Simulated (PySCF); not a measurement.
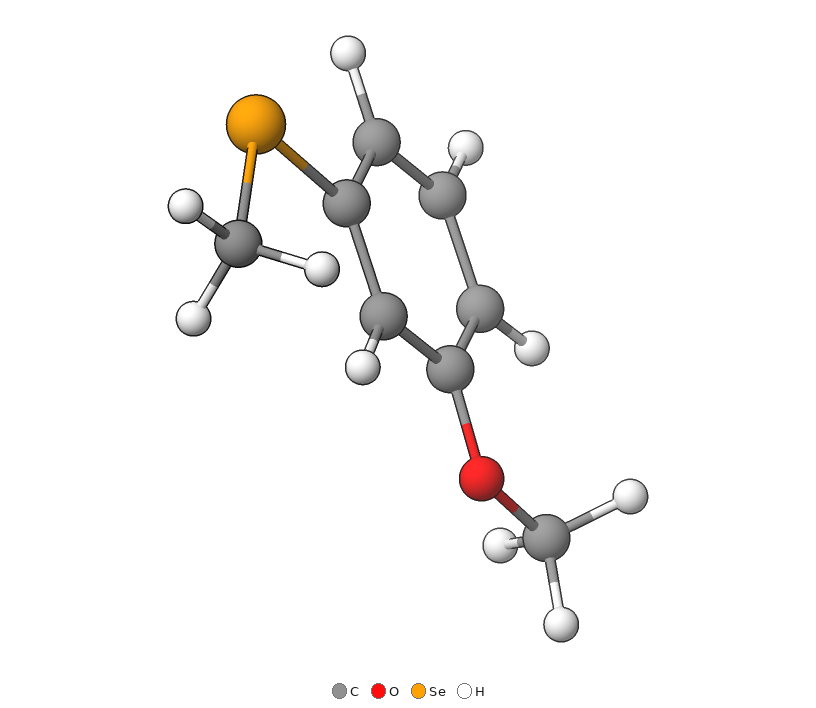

A ball-and-stick model of a molecule.

Question: Count the atoms of each element.

Answer: C₈H₁₀OSe, 20 atoms: 8 carbon, 10 hydrogen, 1 oxygen and 1 selenium.

Question: How many bonds of each kind are drawn?

Answer: 10 C–H, 6 C–C, 2 C–O, 2 C–Se.

Question: Does it have rings?

Answer: Independent rings (smallest set): 1 of 6 members, 1 of them aromatic.

Question: What is its SMILES?

Answer: COc1cccc([Se]C)c1

Question: Name some functional groups or characteristic bonds that it holds.

Answer: Among them: ether.

The parts below concern this one geometry. Atoms keep their numbers from picture to picture. The computed structure is the end point of a PBE0-D3(BJ)/def2-SVP optimisation. No frequency run is at hand to confirm it as a minimum.

## Shape

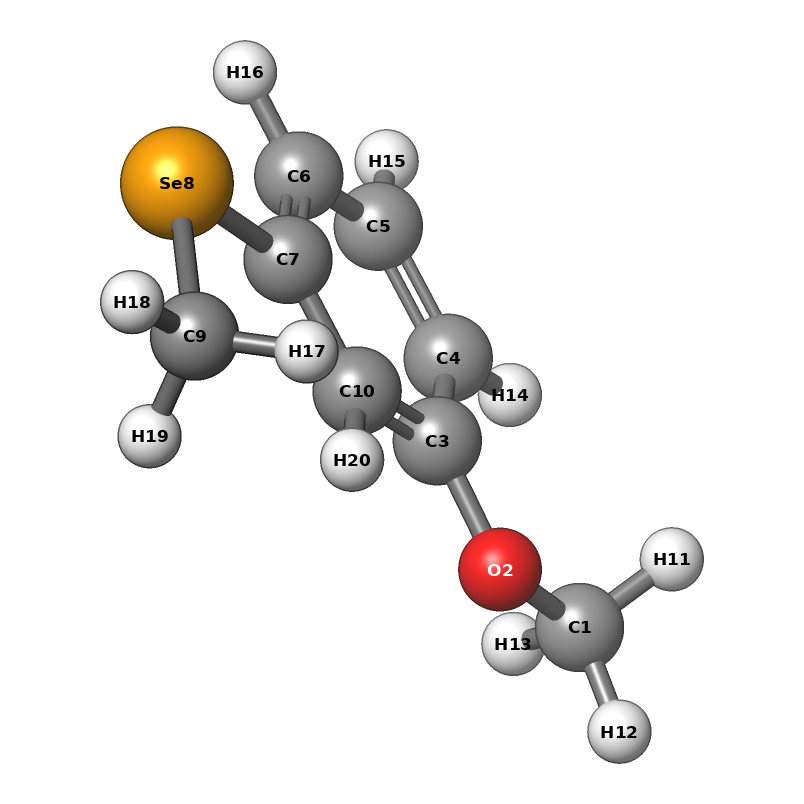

Atoms carry their numbers in the input. No frequency run is at hand to confirm it as a minimum.

Question: What is the geometry at C6?

Answer: C6 has 3 neighbours (C5 at 1.39, C7 at 1.41, H16 at 1.09 Å); the arrangement is trigonal planar.

Question: How are the neighbours of atom 10 arranged?

Answer: C10 has 3 neighbours (C3 at 1.40, C7 at 1.39, H20 at 1.09 Å); the arrangement is trigonal planar.

Question: Describe the coordination of atom 4.

Answer: C4 has 3 neighbours (C3 at 1.40, C5 at 1.40, H14 at 1.09 Å); the arrangement is trigonal planar.

Question: Describe the coordination of atom 8.

Answer: Se8 has 2 neighbours (C7 at 1.90, C9 at 1.93 Å); the arrangement is bent.

Question: What is the dihedral angle O2–C3–C10–C7?

Answer: 180° in size, that is anti.

## NMR shielding

The questions are on isotropic NMR shieldings of the H atoms. No frequency run is at hand to confirm it as a minimum. Properties computed with GIAO PBE0/pcSseg-1 NMR shielding, non-relativistic, IEF-PCM chloroform (PySCF 2.14.0).

Give the isotropic NMR shieldings of the H atoms atom by atom.

| atom | σ (ppm) |
| --- | --- |
| H11 | 27.61 |
| H12 | 27.13 |
| H13 | 27.65 |
| H14 | 24.67 |
| H15 | 23.85 |
| H16 | 24.29 |
| H17 | 28.90 |
| H18 | 29.25 |
| H19 | 28.92 |
| H20 | 24.54 |

## Electronic properties

No frequency run is at hand to confirm it as a minimum. Method: PBE0/pcSseg-1 in acetone (IEF-PCM) (PySCF 2.14.0).

Question: Give the HOMO energy (Kohn–Sham orbital) at this level.

Answer: −6.02 eV.

Question: Give the HOMO–LUMO gap at this level.

Answer: 5.67 eV.

Question: Give the dipole moment at this level.

Answer: 2.53 D.

## Ring current

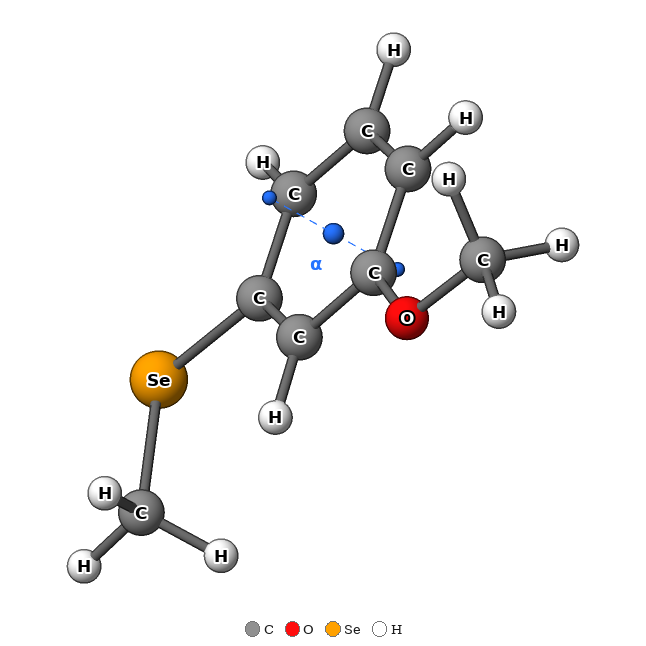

The small points mark where nucleus-independent chemical shifts (NICS) were computed: at the centre of each lettered ring and 1 Å above and below it. No frequency run is at hand to confirm it as a minimum. Method: GIAO PBE0/pcSseg-1 NMR shielding, non-relativistic, IEF-PCM acetone (PySCF 2.14.0).

Give NICS(0), NICS(1) and the out-of-plane component NICS(1)zz for each ring (means of the two sides).

```tsv
ring	members	NICS(0)	NICS(1)	NICS(1)zz
α	C6	−8.3	−10.3	−24.1
```

Values in ppm.

Question: What do the values say about the ring currents?

Answer: Ring α: diatropic, as in an aromatic ring. NICS is one index among several.

Wall time of the runs with 20 atoms in the input: PBE0/pcSseg-1 NMR shielding (2 runs), 80 to 94 s each; PBE0-D3(BJ)/def2-SVP geometry optimisation, 3.3 min. They ran on one thread (processor not recorded). Each time covers all that its run computed.
